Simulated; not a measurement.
# Ionisation energy of 1T-SnI₂ monolayer

1T-SnI₂ monolayer between vacuum on both sides (PBE-D3(BJ), 12 × 12 k-points in the plane). The curve is the electrostatic potential energy of an electron, averaged over planes parallel to the surface; zero is the valence edge.

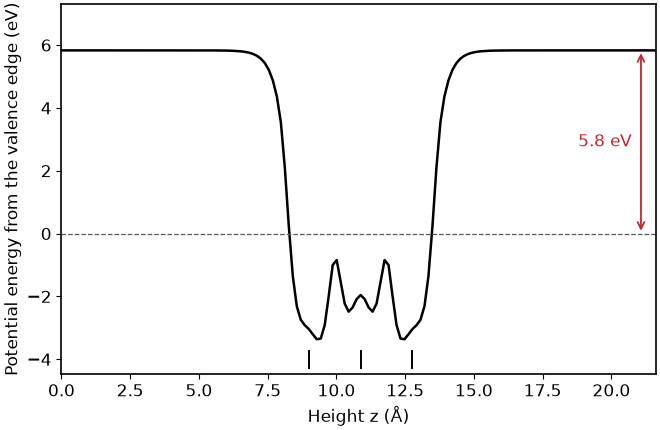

Away from the layers the potential is flat, and its height above the valence edge is the ionisation energy: 5.8 eV on both faces. The ticks at the foot mark the three atomic layers, 3.8 Å from the first to the last. Near the atoms the curve depends on how their cores are smoothed; only its flat parts count here. PBE puts the valence edge too high as a rule, so measured ionisation energies tend to be larger. The sheet is a model: the run doesn't tell whether it can be made.

Unless a measurement is named, the values are calculated.

The run (SCF, bands and DOS, PBE-D3(BJ), SnI2, 3 atoms, k-mesh 12×12×1, cutoff 420 eV) took 24 s on 2 threads of Arm Neoverse V1, shared host.
